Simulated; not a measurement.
# B3Pb: a trial structure relaxed, part 2 of 4

Where does B3Pb go from the start given, Ni3Sn (D0_19) type (P6_3/mmc, No. 194)?

DFT PBE, scalar-relativistic, plane waves, PAW. Earlier steps stand in the parts before.

### Step 3. Coarse relaxation

Contents of input.yaml:

```yaml
crystal:
  lattice:
    - [5.274258446, 0.0, 0.0]
    - [-2.637129223, 4.5676418004, 0.0]
    - [0.0, 0.0, 4.2334061805]
  atoms:
    - { symbol: B, position: [0.833, 0.666, 0.25] }
    - { symbol: B, position: [0.167, 0.833, 0.75] }
    - { symbol: B, position: [0.334, 0.167, 0.25] }
    - { symbol: B, position: [0.167, 0.334, 0.75] }
    - { symbol: B, position: [0.833, 0.167, 0.25] }
    - { symbol: B, position: [0.666, 0.833, 0.75] }
    - { symbol: Pb, position: [0.3333333333, 0.6666666667, 0.25] }
    - { symbol: Pb, position: [0.6666666667, 0.3333333333, 0.75] }
basis:
  ecutwfc: 420
kpoints:
  mp_grid: { grid: [6, 6, 4] }
hamiltonian:
  xc: pbe
scf:
  occupations: { method: gaussian, width: 0.1 }
  lower_state_search: "off"
output:
  forces: true
  stress: true
  eigenvalues: true
relax:
  adjacent_minimum: "off"
  f_tol: 0.04
  max_steps: 70
  cell: { stress_tol: 0.4 }
```

Launch:

```sh
$ dft run input.yaml --threads 1 --pin off --max-ram 2560MiB --backend cpu --events-out ev --progress --plain --runs-dir out
```

Log:

```text
Warning: RAYON_NUM_THREADS=1 ignored (pool sized by the plan → 1); use --threads N
Engine: dft, x86_64-unknown-linux-gnu
Pseudopotentials: kind: paw
Pseudopotential: B, paw, valence charge 3, recommended cutoff 420 eV (normal), B.paw
Pseudopotential: Pb, paw, valence charge 14, recommended cutoff 420 eV (normal), Pb.paw
Functional definition: PBE
  parameter kappa = 0.804
  parameter beta = 0.06672455060314922
  exchange = pbe_x(kappa = kappa, mu = beta*pi^2/3)
  correlation = pbe_c(beta = beta)
Crystal: 8 atoms, lattice volume = 101.987 Å³
Basis set: ecut = 420 eV, 2013 PW (Γ), exchange–correlation on 72×72×60 points (8 copies of the dense FFT grid, shifted against one another)
Bands: 31, of which v1, the nominal top of the filled ones, is band 23 counted from 1 (22 counted from 0)
Symmetry: 24 space group operations
Space group: P63/mmc (ITA 194), of the structure as read, at distance tolerance 4.7e-5 Å
k-points: 21 of 144
Non-local potential: B, projectors of the file, l = 0: 2, l = 1: 2, l = 2: 1
Non-local potential: Pb, projectors of the file, l = 0: 2, l = 1: 2, l = 2: 2, l = 3: 2
PAW form: soft (Blöchl's): semilocal exchange-correlation on the pseudo side does not see the compensation charge
PAW one-centre angular grid: B, 110 points (default); XC on 64 Gauss nodes
PAW one-centre angular grid: Pb, 590 points (default); XC on 64 Gauss nodes
Initial density: superposition of atomic densities (neutral atoms: chi_scale 0, normalization atom), corrected by the library's trained network
Initial wavefunctions: pseudopotential atomic-orbital guess
Functional: x = pbe(κ = 0.804, μ = 0.2195149727645171), c = pbe(β = 0.06672455060314922)
SCF iter   1: F=—  HF=-24728.900520 eV  |F-HF|=—  |Δ(HF+E_count)|=         —  Δρ=5.36e-3  dr2=5.13e-2  ethr=1.77e-3  ⟨swp⟩=5.6  Hψ=3127  notcnv=0  defer=3
preconditioner: auto → Kerker (q_TF=auto, 2.389 Å⁻¹)  [metal: Δε(μ)=0.086 eV  Ē_g=12.419 eV  σ=0.100 eV  W_gap=0.40  n_scr=26 (ndim 8)  ℏωp=24.9 eV  f_vac=0.000  D(μ)=6.74/eV (n_scr^D=70)]
SCF iter   2: F=—  HF=-24728.893127 eV  |F-HF|=—  |Δ(HF+E_count)|=   7.39e-3  Δρ=3.10e-3  dr2=1.92e-2  ethr=1.12e-4  ⟨swp⟩=1.2  Hψ=831  notcnv=0  defer=7
SCF iter   3: F=—  HF=-24728.888718 eV  |F-HF|=—  |Δ(HF+E_count)|=   4.41e-3  Δρ=5.32e-4  dr2=2.32e-4  ethr=4.18e-5  ⟨swp⟩=2.0  Hψ=826  notcnv=0  defer=7
SCF iter   4: F=—  HF=-24728.888721 eV  |F-HF|=—  |Δ(HF+E_count)|=   2.18e-6  Δρ=1.15e-4  dr2=2.91e-5  ethr=5.04e-7  ⟨swp⟩=2.5  Hψ=1026  notcnv=0  defer=7
SCF iter   5: F=—  HF=-24728.888749 eV  |F-HF|=—  |Δ(HF+E_count)|=   2.80e-5  Δρ=4.11e-5  dr2=2.28e-6  ethr=6.33e-8  ⟨swp⟩=2.1  Hψ=855  notcnv=0  defer=7
SCF iter   6: F=-24728.888749 eV  HF=-24728.888749 eV  |F-HF|=1.93e-9  |Δ(HF+E_count)|=   2.02e-7  Δρ=8.27e-6  dr2=6.72e-8  ethr=2.17e-10  ⟨swp⟩=9.7  Hψ=3946  notcnv=0
SCF 1 converged in 6 iterations: F = -24728.888749 eV  dr2 = 6.72e-8
relax step   1: F+E_penalty+E_count = -24728.88874881 eV  Δ(F+E_penalty+E_count) = +0.000e0 eV  max|allowed force component| = 1.346e0 eV/Å  Δτ_max = 0.0000 Å  P = +5.476 GPa  Ω = 101.987 Å³  (6 SCF iters, dr2 threshold 1.00e-7 eV, accepted)
Crystal: 8 atoms, lattice volume = 106.755 Å³
Basis set: ecut = 420 eV, 2109 PW (Γ), exchange–correlation on 72×72×60 points (8 copies of the dense FFT grid, shifted against one another)
Initial density: handed on by an earlier stage of this run
Initial wavefunctions: those handed on with the density
iter 1 solved again at ethr=1.03e-3 eV; its pass at ethr=3.10e-3 eV (dr2=4.72e-1 eV) is discarded
SCF iter   1: F=—  HF=-24731.486764 eV  |F-HF|=—  |Δ(HF+E_count)|=         —  Δρ=1.24e-2  dr2=4.76e-1  ethr=1.03e-3  ⟨swp⟩=1.2  Hψ=4142  notcnv=0
preconditioner: auto → Resta (q_TF=auto, 2.371 Å⁻¹)  ε∞=4.9  [insulator: Δε(μ)=0.111 eV  Ē_g=12.367 eV  σ=0.100 eV  W_gap=0.56  n_scr=26 (ndim 8)  ℏωp=24.4 eV  f_vac=0.000  D(μ)=2.69/eV (n_scr^D=20)  ε∞_Penn≈4.9]
SCF iter   2: F=—  HF=-24731.382297 eV  |F-HF|=—  |Δ(HF+E_count)|=   1.04e-1  Δρ=6.51e-3  dr2=8.93e-2  ethr=1.03e-3  ⟨swp⟩=2.1  Hψ=939  notcnv=0
SCF iter   3: F=—  HF=-24731.362492 eV  |F-HF|=—  |Δ(HF+E_count)|=   1.98e-2  Δρ=1.76e-3  dr2=1.93e-3  ethr=1.94e-4  ⟨swp⟩=2.0  Hψ=900  notcnv=0
SCF iter   4: F=—  HF=-24731.362640 eV  |F-HF|=—  |Δ(HF+E_count)|=   1.48e-4  Δρ=1.17e-4  dr2=1.06e-5  ethr=4.20e-6  ⟨swp⟩=1.1  Hψ=714  notcnv=0
SCF iter   5: F=—  HF=-24731.362647 eV  |F-HF|=—  |Δ(HF+E_count)|=   6.61e-6  Δρ=2.68e-5  dr2=4.98e-7  ethr=1.74e-9  ⟨swp⟩=10.5  Hψ=3775  notcnv=0
SCF iter   6: F=-24731.362647 eV  HF=-24731.362647 eV  |F-HF|=1.56e-9  |Δ(HF+E_count)|=   1.05e-7  Δρ=5.01e-6  dr2=2.63e-8  ethr=1.08e-9  ⟨swp⟩=2.4  Hψ=2140  notcnv=0
SCF 2 converged in 6 iterations: F = -24731.362647 eV  dr2 = 2.63e-8
relax step   2: F+E_penalty+E_count = -24731.36264699 eV  Δ(F+E_penalty+E_count) = -2.474e0 eV  max|allowed force component| = 2.711e0 eV/Å  Δτ_max = 0.1957 Å  P = -3.768 GPa  Ω = 106.755 Å³  energy of the carried Pulay correction = -2.720e-3 eV  (6 SCF iters, dr2 threshold 8.00e-7 eV, accepted)
Crystal: 8 atoms, lattice volume = 104.185 Å³
Basis set: ecut = 420 eV, 2025 PW (Γ), exchange–correlation on 72×72×60 points (8 copies of the dense FFT grid, shifted against one another)
iter 1 solved again at ethr=2.06e-3 eV; its pass at ethr=3.10e-3 eV (dr2=9.48e-1 eV) is discarded
SCF iter   1: F=—  HF=-24735.220396 eV  |F-HF|=—  |Δ(HF+E_count)|=         —  Δρ=1.88e-2  dr2=9.67e-1  ethr=2.06e-3  ⟨swp⟩=1.1  Hψ=4404  notcnv=0
preconditioner: auto → Kerker (q_TF=auto, 2.381 Å⁻¹)  [metal: Δε(μ)=0.100 eV  Ē_g=12.699 eV  σ=0.100 eV  W_gap=0.49  n_scr=26 (ndim 8)  ℏωp=24.7 eV  f_vac=0.000  D(μ)=1.57/eV (n_scr^D=8)]
SCF iter   2: F=—  HF=-24735.038018 eV  |F-HF|=—  |Δ(HF+E_count)|=   1.82e-1  Δρ=1.10e-2  dr2=3.62e-1  ethr=2.06e-3  ⟨swp⟩=2.0  Hψ=787  notcnv=0
preconditioner: auto → Resta (q_TF=auto, 2.381 Å⁻¹)  ε∞=4.7  [insulator: Δε(μ)=0.132 eV  Ē_g=12.751 eV  σ=0.100 eV  W_gap=0.57  n_scr=26 (ndim 8)  ℏωp=24.7 eV  f_vac=0.000  D(μ)=1.30/eV (n_scr^D=8)  ε∞_Penn≈4.7]
SCF iter   3: F=—  HF=-24734.930602 eV  |F-HF|=—  |Δ(HF+E_count)|=   1.07e-1  Δρ=1.31e-3  dr2=1.67e-3  ethr=7.88e-4  ⟨swp⟩=2.7  Hψ=1076  notcnv=0  defer=18
SCF iter   4: F=—  HF=-24734.930703 eV  |F-HF|=—  |Δ(HF+E_count)|=   1.00e-4  Δρ=2.41e-4  dr2=5.58e-5  ethr=3.63e-6  ⟨swp⟩=2.0  Hψ=973  notcnv=0  defer=18
SCF iter   5: F=—  HF=-24734.930689 eV  |F-HF|=—  |Δ(HF+E_count)|=   1.38e-5  Δρ=5.21e-5  dr2=3.28e-6  ethr=1.21e-7  ⟨swp⟩=3.0  Hψ=1152  notcnv=0  defer=18
SCF iter   6: F=-24734.930689 eV  HF=-24734.930689 eV  |F-HF|=8.79e-9  |Δ(HF+E_count)|=   4.04e-7  Δρ=1.43e-5  dr2=1.54e-7  ethr=1.74e-9  ⟨swp⟩=10.0  Hψ=3474  notcnv=0
the search or the solves at the SCF's close seem to have found levels that the self-consistency loop had missed (the run counts 1). By its estimate they hold under 1e-12 electrons; where the run keeps them, the occupations were computed again with them
SCF 3 converged in 6 iterations: F = -24734.930689 eV  dr2 = 1.54e-7
relax step   3: F+E_penalty+E_count = -24734.93068927 eV  Δ(F+E_penalty+E_count) = -3.568e0 eV  max|allowed force component| = 2.606e0 eV/Å  Δτ_max = 0.1957 Å  P = -3.366 GPa  Ω = 104.185 Å³  energy of the carried Pulay correction = -1.270e-3 eV  (6 SCF iters, dr2 threshold 8.00e-7 eV, accepted)
[... from here on, the SCF cycles and remarks between the steps are left out ...]
relax step   4: F+E_penalty+E_count = -24736.52655131 eV  Δ(F+E_penalty+E_count) = -1.596e0 eV  max|allowed force component| = 1.442e0 eV/Å  Δτ_max = 0.1937 Å  P = +10.746 GPa  Ω = 101.644 Å³  energy of the carried Pulay correction = +2.006e-4 eV  (6 SCF iters, dr2 threshold 8.00e-7 eV, accepted)
relax step   5: F+E_penalty+E_count = -24737.40559866 eV  Δ(F+E_penalty+E_count) = -8.790e-1 eV  max|allowed force component| = 2.990e-1 eV/Å  Δτ_max = 0.0103 Å  P = +0.059 GPa  Ω = 108.699 Å³  energy of the carried Pulay correction = -3.793e-3 eV  (6 SCF iters, dr2 threshold 8.00e-7 eV, accepted)
relax step   6: F+E_penalty+E_count = -24738.35936589 eV  Δ(F+E_penalty+E_count) = -9.538e-1 eV  max|allowed force component| = 4.177e-1 eV/Å  Δτ_max = 0.0407 Å  P = -2.266 GPa  Ω = 109.181 Å³  energy of the carried Pulay correction = -4.057e-3 eV  (6 SCF iters, dr2 threshold 8.00e-7 eV, accepted)
relax step   7: F+E_penalty+E_count = -24739.33299264 eV  Δ(F+E_penalty+E_count) = -9.736e-1 eV  max|allowed force component| = 2.483e-1 eV/Å  Δτ_max = 0.0071 Å  P = -2.304 GPa  Ω = 106.664 Å³  energy of the carried Pulay correction = -2.669e-3 eV  (6 SCF iters, dr2 threshold 8.00e-7 eV, accepted)
relax step   8: F+E_penalty+E_count = -24739.98615449 eV  Δ(F+E_penalty+E_count) = -6.532e-1 eV  max|allowed force component| = 2.224e-1 eV/Å  Δτ_max = 0.0034 Å  P = +0.070 GPa  Ω = 102.619 Å³  energy of the carried Pulay correction = -3.680e-4 eV  (5 SCF iters, dr2 threshold 8.00e-7 eV, accepted)
relax step   9: F+E_penalty+E_count = -24740.26017526 eV  Δ(F+E_penalty+E_count) = -2.740e-1 eV  max|allowed force component| = 1.543e-1 eV/Å  Δτ_max = 0.0017 Å  P = +3.044 GPa  Ω = 99.703 Å³  energy of the carried Pulay correction = +1.348e-3 eV  (6 SCF iters, dr2 threshold 8.00e-7 eV, accepted)
relax step  10: F+E_penalty+E_count = -24740.28186646 eV  Δ(F+E_penalty+E_count) = -2.169e-2 eV  max|allowed force component| = 3.518e-1 eV/Å  Δτ_max = 0.0187 Å  P = +0.428 GPa  Ω = 103.162 Å³  energy of the carried Pulay correction = -6.820e-4 eV  (5 SCF iters, dr2 threshold 8.00e-7 eV, accepted)
relax step  11: F+E_penalty+E_count = -24740.30215988 eV  Δ(F+E_penalty+E_count) = -2.029e-2 eV  max|allowed force component| = 1.039e-1 eV/Å  Δτ_max = 0.0113 Å  P = +0.300 GPa  Ω = 102.514 Å³  energy of the carried Pulay correction = -3.068e-4 eV  (6 SCF iters, dr2 threshold 8.00e-7 eV, accepted)
relax step  12: F+E_penalty+E_count = -24740.30211218 eV  Δ(F+E_penalty+E_count) = +4.770e-5 eV  max|allowed force component| = 4.514e-2 eV/Å  Δτ_max = 0.0071 Å  P = -0.200 GPa  Ω = 102.382 Å³  energy of the carried Pulay correction = -2.303e-4 eV  (5 SCF iters, dr2 threshold 6.75e-7 eV, rejected (line search))
relax step  13: F+E_penalty+E_count = -24740.30381208 eV  Δ(F+E_penalty+E_count) = -1.652e-3 eV  max|allowed force component| = 4.683e-3 eV/Å  Δτ_max = 0.0048 Å  P = -0.021 GPa  Ω = 102.428 Å³  energy of the carried Pulay correction = -2.573e-4 eV  (6 SCF iters, accepted)
relax step  14: F+E_penalty+E_count = -24740.37518001 eV  Δ(F+E_penalty+E_count) = -7.137e-2 eV  max|allowed force component| = 1.590e-2 eV/Å  Δτ_max = 0.0000 Å  P = +0.638 GPa  Ω = 102.428 Å³  stress off target by 1.03e0 GPa  SCF on the basis re-selected at this cell (its energy is not comparable with the rows above)  (6 SCF iters)
relax step  15: F+E_penalty+E_count = -24740.37787722 eV  Δ(F+E_penalty+E_count) = -2.697e-3 eV  max|allowed force component| = 9.558e-3 eV/Å  Δτ_max = 0.0034 Å  P = +0.103 GPa  Ω = 103.264 Å³  energy of the carried Pulay correction = -8.298e-4 eV  (6 SCF iters, dr2 threshold 8.00e-7 eV, accepted)
iter 1 solved again at ethr=6.00e-8 eV; its pass at ethr=3.10e-3 eV (dr2=2.76e-5 eV) is discarded
SCF iter   1: F=—  HF=-24740.378661 eV  |F-HF|=—  |Δ(HF+E_count)|=         —  Δρ=2.27e-5  dr2=6.18e-8  ethr=6.00e-8  ⟨swp⟩=3.3  Hψ=5504  notcnv=0
preconditioner: auto → Resta (q_TF=auto, 2.384 Å⁻¹)  ε∞=4.2  [insulator: Δε(μ)=0.109 eV  Ē_g=13.749 eV  σ=0.100 eV  W_gap=0.55  n_scr=26 (ndim 8)  ℏωp=24.8 eV  f_vac=0.000  D(μ)=4.35/eV (n_scr^D=32)  ε∞_Penn≈4.2]
SCF iter   2: F=—  HF=-24740.378670 eV  |F-HF|=—  |Δ(HF+E_count)|=   9.75e-6  Δρ=1.19e-5  dr2=1.65e-8  ethr=1.34e-10  ⟨swp⟩=2.8  Hψ=1165  notcnv=0
SCF iter   3: F=-24740.378671 eV  HF=-24740.378671 eV  |F-HF|=9.97e-10  |Δ(HF+E_count)|=   1.83e-7  Δρ=2.09e-6  dr2=3.66e-9  ethr=1.11e-11  ⟨swp⟩=7.7  Hψ=2991  notcnv=0
SCF 16 converged in 3 iterations: F = -24740.378671 eV  dr2 = 3.66e-9
relax step  16: F+E_penalty+E_count = -24740.37867060 eV  Δ(F+E_penalty+E_count) = -7.934e-4 eV  max|allowed force component| = 1.010e-2 eV/Å  Δτ_max = 0.0000 Å  P = +0.102 GPa  Ω = 103.264 Å³  stress off target by 2.95e-1 GPa  SCF on the basis re-selected at this cell (its energy is not comparable with the rows above)  (3 SCF iters)
basis re-selected at this cell: Δ(F+E_penalty+E_count) = -7.934e-4 eV, ΔP = -0.001 GPa vs the last step (what re-selecting the basis moved, of the pressure what is left beyond the Pulay correction that the steps carried, after the strain that the cell walked since its last selection, with what the two solves' SCF thresholds leave and, on support functions, any second-order correction that the steps lacked; it is no measure of the basis error at this ecutwfc). This SCF's stress stands 2.95e-1 GPa from its target on what of the cell is left free (relax.cell.stress_tol is 4.00e-1 GPa) and its largest allowed force component is 1.01e-2 eV/Å (relax.f_tol is 4.00e-2 eV/Å): within both
SCF converged after 3 iterations
Free energy (F): -24740.378671 eV
Harris-Foulkes:  -24740.378671 eV  (|F-HF|=9.97e-10)
Internal energy: -24740.356898 eV  (E = F + TS)
E sigma→0 (E₀):  -24740.367784 eV
Entropy (-TS):   -0.021773 eV (-2.722 meV/atom)
Fermi energy:    10.513838 eV
--- Per-component energies (eV) ---
  E_band       = -7.151705
  E_kinetic    = 860.124569
  E_local      = -2155.530464  (includes V_loc(G=0)·N_el)
  E_nonlocal   = 770.025186
  E_hartree    = 844.794915
  E_xc         = -632.318640
  E_vxc        = -491.085878  (∫ρ·V_xc dr)
  E_paw        = -21279.541130  (= ΣΔE_a)
  E_vpaw       = -680.275057  (= ΣTr[D̂ρ^β])
  E_aug_tail   = 0.000084  (compensation charges beyond the density's cutoff)
  E_ewald      = -3147.911417
  E_smearing   = -0.021773  (= −TS)
  E_closure    = 0.000000  (closes the sum)
  Σ components = -24740.378671   (vs F -24740.378671, Δ=0.00e0)
--- Forces (eV/Å), atoms counted from 1 ---
  atom   1  B     -0.00000000     0.01010395    -0.00000000
  atom   2  B     -0.00875028     0.00505198     0.00000000
  atom   3  B     -0.00875028    -0.00505198     0.00000000
  atom   4  B      0.00000000    -0.01010395     0.00000000
  atom   5  B      0.00875028    -0.00505198    -0.00000000
  atom   6  B      0.00875028     0.00505198    -0.00000000
  atom   7  Pb     0.00000000    -0.00000000     0.00000000
  atom   8  Pb    -0.00000000     0.00000000    -0.00000000
  max |Σ_I F_I| component: 7.00e-17 eV/Å
--- Stress (GPa, compression-positive) ---
        0.005756      -0.000000      -0.000000
       -0.000000       0.005756       0.000000
       -0.000000       0.000000       0.295225
  P = ⅓ Tr σ = 0.1022 GPa (1.022 kbar)
--- Band table (eV; the first three rows and the last of 21) ---
  k-point 0: bands = ["-6.7944", "-6.7691", "-6.4943", "-6.4943", "-6.4936", "-6.4936", "-6.4047", "-6.4047", "-6.3608", "-6.3608", "-5.1356", "-0.1779", "1.5873", "1.5873", "2.0796", "4.3216", "5.0286", "5.0286", "8.1637", "9.3203", "10.4429", "10.4429", "11.6955", "11.6955", "12.5020", "12.5020", "13.2634", "14.0007", "15.1511", "15.1511", "15.9920"]
  k-point 1: bands = ["-6.5414", "-6.5381", "-6.5381", "-6.5269", "-6.5155", "-6.5155", "-6.4377", "-6.4377", "-6.4335", "-6.4335", "-4.4264", "0.7363", "0.9810", "2.2178", "2.2178", "3.0126", "5.5618", "5.5618", "7.9327", "7.9327", "9.0384", "9.5492", "11.6620", "11.6620", "12.6181", "13.2669", "13.7457", "13.7457", "13.9344", "13.9344", "14.0931"]
  k-point 2: bands = ["-6.6079", "-6.6079", "-6.6079", "-6.6079", "-6.4369", "-6.4369", "-6.4369", "-6.4369", "-6.2863", "-6.2863", "-2.3352", "-2.3352", "3.2820", "3.2820", "4.0134", "4.0134", "4.0134", "4.0134", "7.0465", "7.0465", "8.9538", "8.9538", "8.9538", "8.9538", "12.7069", "12.7069", "13.9759", "13.9759", "13.9759", "13.9759", "16.5334"]
  k-point 20: bands = ["-6.5909", "-6.5909", "-6.5904", "-6.5904", "-6.4621", "-6.4621", "-6.4618", "-6.4618", "-6.2739", "-6.2739", "-2.2238", "-2.2238", "2.2678", "2.2678", "3.5159", "3.5159", "5.8898", "5.8898", "7.0172", "7.0172", "8.3202", "8.3202", "9.9303", "9.9303", "12.7923", "12.7923", "13.0994", "13.0994", "14.0089", "14.0089", "16.4958"]
--- Relaxed structure (14 steps of the walk, 13 accepted, 2 SCFs on fresh bases) ---
  F+E_penalty+E_count = -24740.37867060 eV   max|allowed force component| = 1.010e-2 eV/Å   (the final SCF, on the basis selected at the relaxed cell)
  cell:  # Å, volume = 103.2637 Å³
    - [6.068627111364179, 3.695619774663302e-33, 1.9567256603217087e-33]
    - [-3.0343135556820897, 5.255585244536355, -7.149424599591273e-18]
    - [1.8032519168365852e-33, -6.6262679101518715e-18, 3.2376980692877453]
  atoms:
    - { symbol: B, position: [0.9012440287133956, 0.8024880574267913, 0.25] }
    - { symbol: B, position: [0.09875597128660413, 0.9012440287133955, 0.75] }
    - { symbol: B, position: [0.1975119425732086, 0.09875597128660428, 0.25] }
    - { symbol: B, position: [0.09875597128660427, 0.19751194257320853, 0.75] }
    - { symbol: B, position: [0.9012440287133955, 0.09875597128660427, 0.25] }
    - { symbol: B, position: [0.8024880574267914, 0.9012440287133955, 0.75] }
    - { symbol: Pb, position: [0.3333333333333333, 0.6666666666666667, 0.25] }
    - { symbol: Pb, position: [0.6666666666666667, 0.3333333333333333, 0.75] }
```

Wall time 40 s (1 thread of Intel Xeon 6975P-C (Granite Rapids), shared host); peak memory 0.44 GiB.

Relaxation path:

| step | energy from step 1 (eV/cell) | largest force component (eV/Å) | pressure (GPa) | volume (Å³) |
| --- | --- | --- | --- | --- |
| 1 | 0.0000 | 1.3463 | 5.48 | 101.99 |
| 2 | -2.4739 | 2.7107 | -3.77 | 106.76 |
| 3 | -6.0419 | 2.6064 | -3.37 | 104.19 |
| 4 | -7.6378 | 1.4419 | 10.75 | 101.64 |
| 5 | -8.5168 | 0.2990 | 0.06 | 108.70 |
| 6 | -9.4706 | 0.4177 | -2.27 | 109.18 |
| 7 | -10.4442 | 0.2483 | -2.30 | 106.66 |
| 8 | -11.0974 | 0.2224 | 0.07 | 102.62 |
| 9 | -11.3714 | 0.1543 | 3.04 | 99.70 |
| 10 | -11.3931 | 0.3518 | 0.43 | 103.16 |
| 11 | -11.4134 | 0.1039 | 0.30 | 102.51 |
| 12 | -11.4134 | 0.0451 | -0.20 | 102.38 |
| 13 | -11.4151 | 0.0047 | -0.02 | 102.43 |
| 14 | -11.4864 | 0.0159 | 0.64 | 102.43 |
| 15 | -11.4891 | 0.0096 | 0.10 | 103.26 |
| 16 | -11.4899 | 0.0101 | 0.10 | 103.26 |

Step 1 is the start. Steps 14, 16 each repeat the geometry before them on a plane-wave basis chosen anew, so the energy can jump there without any move. Step 12 was tried and not accepted.

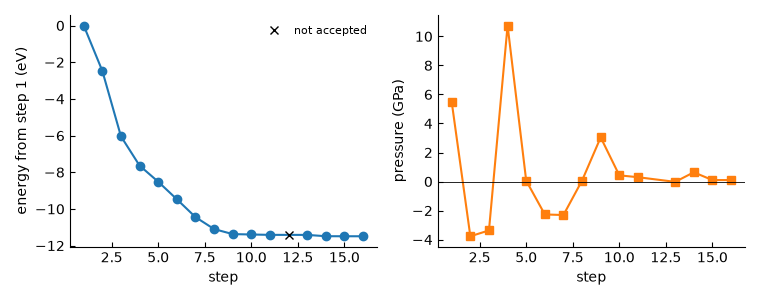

Energy and pressure along the relaxation.

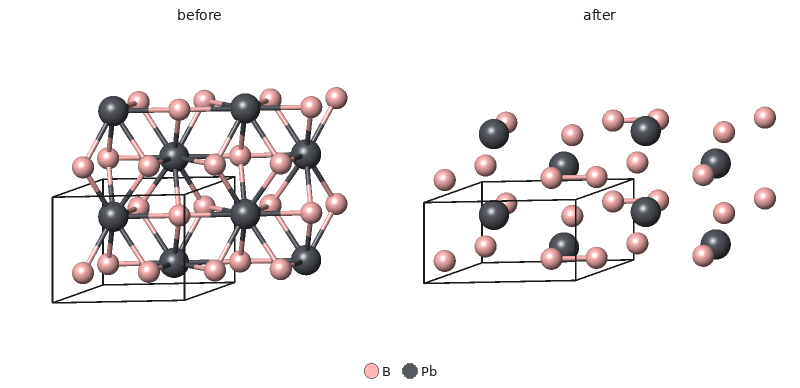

The structure before (left) and after (right) the relaxation, drawn at the same scale.

|  | before | after | change |
| --- | --- | --- | --- |
| a (Å) | 5.274 | 6.069 | +15.1 % |
| b (Å) | 5.274 | 6.069 | +15.1 % |
| c (Å) | 4.233 | 3.238 | -23.5 % |
| volume (Å³/atom) | 12.75 | 12.91 | +1.3 % |
| shortest distance (Å) | 2.606 | 1.798 | -31.0 % |
| space group (0.01 Å) | P6_3/mmc | P6_3/mmc | same |

The run keeps the 24 symmetry operations of the start, so it could not have lowered the symmetry.

[end of part 2 of 4]
